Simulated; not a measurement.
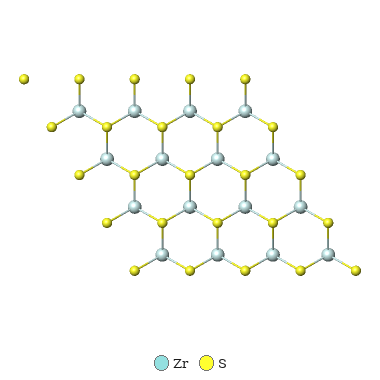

The system is Si on a two-dimensional sheet of ZrS₂ of the 1H type (12 atoms of substrate and one adsorbate in a 2 × 2 cell); the picture shows it without the atoms that are moved over the map. 
- Si is moved over the surface cell; relaxed at each place: the height of the adsorbate's atoms; substrate rigid; the origin of the map has the adsorbate above S5.
- Places are given modulo a cell vector. The map is drawn in real space over the plane of the surface.
- Grid: 6 × 6 points; 10 points were computed and 26 follow by symmetry.
- Places are given in fractions of the 1 × 1 surface cell.
- Energies: eV, counted from the lowest grid point.
- Energies and slopes of some neighbouring points disagree (a jump in structure or state, or too coarse a mesh). The magnetic moment jumps between some neighbouring points.
- These are results of DFT PBE+D3(BJ), scalar-relativistic, plane waves, PAW, not measurements. Settings: cutoff 420 eV, k-mesh 6×6×1, gaussian smearing 0.05 eV, spin-polarised.

Range: position of Si13 along the first surface vector from 0.000 to 0.833; position of Si13 along the second surface vector from 0.000 to 0.833.

Question: What will the energy surface look like?

Answer: The lowest grid point is at a threefold hollow over a second-layer Zr atom, (4/6, 2/6) of the cell vectors. The highest grid point, the top site over a surface S atom, (0/6, 0/6) of the cell vectors, lies 1.71 eV above the lowest. At the lowest point the adsorbate has 3 S at 2.40 Å as nearest neighbours, at the highest 1 S at 2.11 Å. Its relaxed height above the top atom is 1.26 Å at the lowest and 2.11 Å at the highest point.

```tsv
second ↓, first →	0/6	1/6	2/6	3/6	4/6	5/6
5/6	1.64	1.46	0.77	0.77	1.46	1.64
4/6	1.23	0.77	0.34	0.77	1.23	1.33
3/6	0.59	0.77	0.77	0.59	0.49	0.49
2/6	1.23	1.46	1.23	0.49	0.00	0.49
1/6	1.64	1.64	1.33	0.49	0.49	1.33
0/6	1.71	1.64	1.23	0.59	1.23	1.64
```

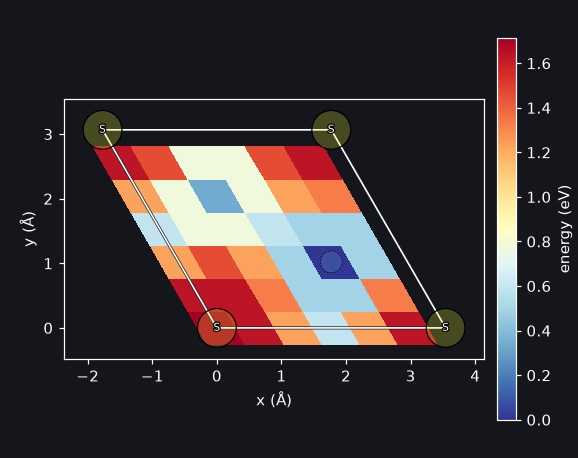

In the figure: one coloured cell a grid point, labelled circles for the atoms of the top layer and small ones for the second layer, the outline of one cell of the plane.

The whole map (10 points run) took 20 min on 4 threads of Intel(R) Xeon(R) Platinum 8488C (Sapphire Rapids), with other jobs on the host.

PAW datasets: the set soft_1.
